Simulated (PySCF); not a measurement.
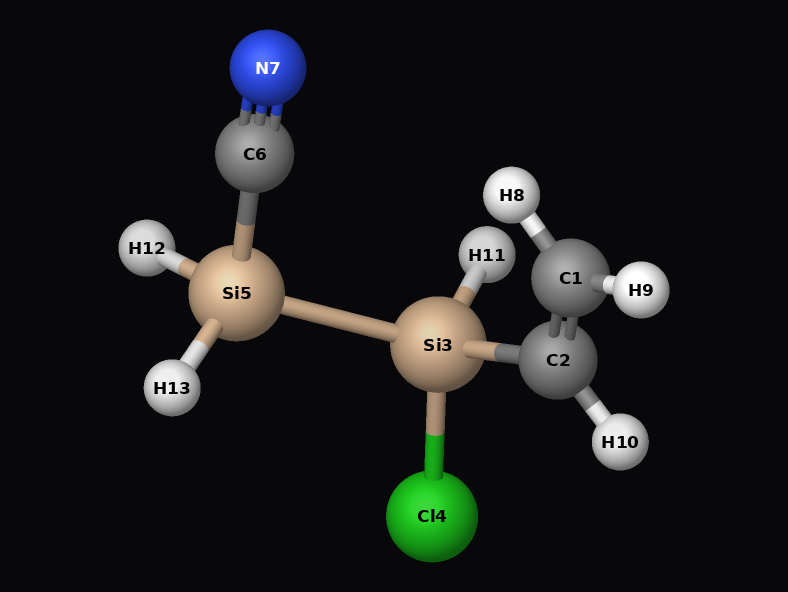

The computed structure is the end point of a GFN2-xTB optimisation. No frequency run is at hand to confirm it as a minimum. Method: B3LYP/pcJ-1 indirect spin-spin coupling, non-relativistic, gas phase (PySCF 2.14.0). Isotopes: 13C, 1H, 15N, 29Si.

Give the spin–spin coupling constants of these pairs, with the number of bonds between them: Si3/H11, Si3/Si5, Si5/H13, Si5/H12, Si5/C6, C1/Si3, Si5/H11, Si3/N7, Si3/H9, N7/H12.

```csv
pair,bonds apart,J (Hz)
"Si3, H11",1,−250.6
"Si3, Si5",1,106.3
"Si5, H13",1,−240.3
"Si5, H12",1,−229.1
"Si5, C6",1,−53.1
"C1, Si3",2,−4.6
"Si5, H11",2,−27.4
"Si3, N7",3,0.8
"Si3, H9",3,−26.5
"N7, H12",3,−1.2
```

The geometry is semi-empirical. Around Si such bond lengths and angles can be off by a tenth of an ångström or more and by several degrees, and values that hang on the shape move with them.

Run time: the B3LYP/pcJ-1 indirect spin-spin coupling run behind this (13 atoms in its input) took 1.7 min on one thread of Arm Neoverse V1, with a peak memory of 1 GiB. The host was shared with other jobs, which can slow a run.
